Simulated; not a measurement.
## Electronic structure of CH5CuSi in real space

The calculation's input:

```
basis:
  gaussian:
    orbitals: def2-TZVPD
crystal:
  periodic: [false, false, false]
  atoms:
    - symbol: C
      position_ang: [0.919128, -0.723628, 1.448535]
    - symbol: Cu
      position_ang: [-0.196895, 2.571749, 1.407844]
    - symbol: Si
      position_ang: [-0.310438, 0.470391, 0.636258]
    - symbol: H
      position_ang: [0.810870, -1.735149, 1.025583]
    - symbol: H
      position_ang: [0.749644, -0.786041, 2.534091]
    - symbol: H
      position_ang: [1.956046, -0.393073, 1.285476]
    - symbol: H
      position_ang: [-0.070557, 0.437276, -0.848918]
    - symbol: H
      position_ang: [-1.692950, -0.091417, 0.829705]
hamiltonian:
  xc: pbe0
output: {forces: true, orbitals: {seedname: orbitals}}
```

Command:

```sh
dft run input.yaml --threads 2 --pin off --max-ram 4350MiB --events-out events.jsonl --progress --plain --runs-dir runs
```

Geometry: PBE0-D3(BJ)/def2-SVP.

All numbers below come from isolated molecule in a Gaussian basis; Kohn-Sham density functional theory, functional PBE0.

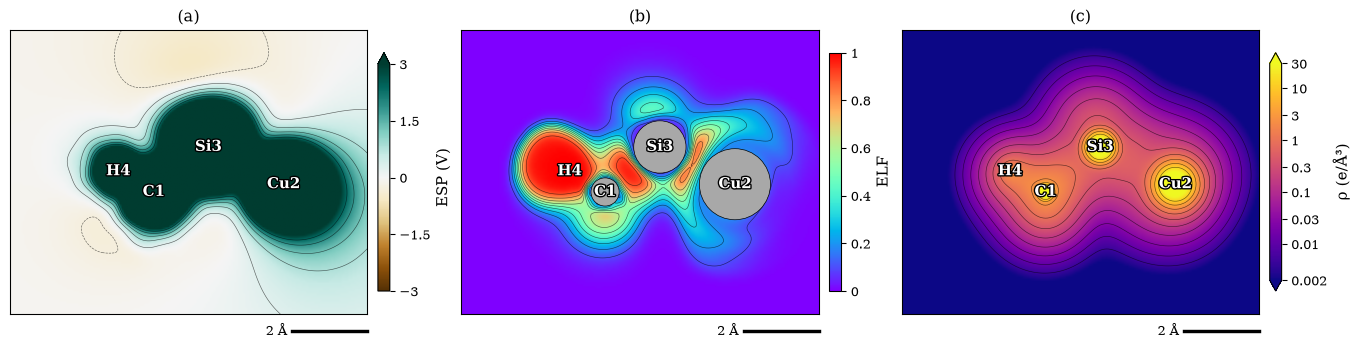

Figure 1. (a) electrostatic potential; (b) electron localisation function; (c) electron density on the plane of atoms Si3, C1 and H4. Grey discs cover the atomic cores in the ELF map.

Describe what can be read from this map.

Answer. Atoms in the plane: C, Cu, Si and H. C–Si (1.90 Å): the density is about 0.91 e/Å³ at the midpoint; the ELF peaks at about 0.95 between the atoms, as expected for a covalent bond. Cu–Si (2.24 Å): ρ at the midpoint is about 0.55 e/Å³; the ELF peaks at about 0.80 between the atoms. C–H (1.10 Å): ρ is about 1.9 e/Å³ halfway; the ELF climbs to about 1 towards the hydrogen, as it does in any bond to H: a covalent bond by its length. In this plane, outside the dense part of the molecule, the potential is most negative (−0.6 V) near H8, which lies off the plane.

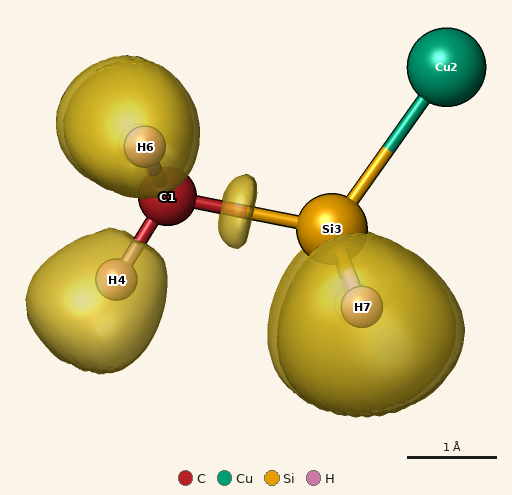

Figure 2. Isosurface of the electron localisation function at 0.9 (yellow), seen across its widest extent. Only the valence region is drawn (cores and ρ < 0.01 e/Å³ removed).

Identify the bonds, lone pairs and shells in this picture.

Answer. The surface consists of one region between bonded C–Si atoms (shared pairs) and five regions around hydrogen nuclei.

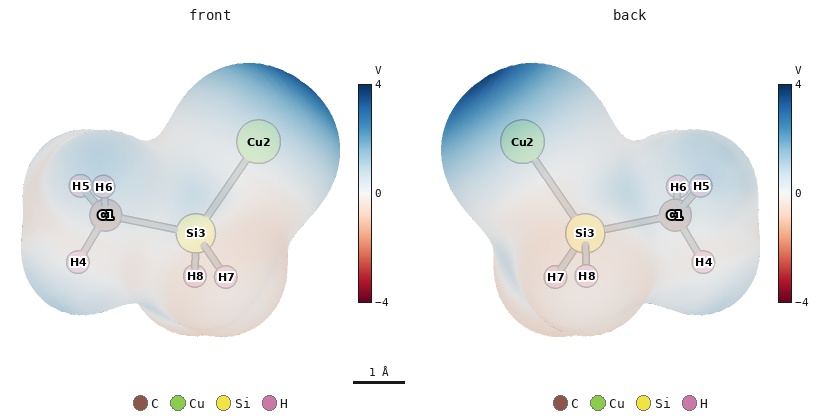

Figure 3. The electrostatic potential painted on the density surface at 0.004 e/bohr³, seen from the front and from behind; red is negative and blue positive.

Where is the surface potential most negative and most positive?

Answer. The most negative region (about −0.5 V) lies over H7 and H8, the most positive (about +3.6 V) over Cu2.

How polar is the molecule by this calculation?

Answer. Its dipole moment is 2.46 D.

Run time: the run behind this (8 atoms in its input) took 6.6 s of wall time on 2 threads of Arm Neoverse V1. The host was shared with other jobs. The program was a development build.
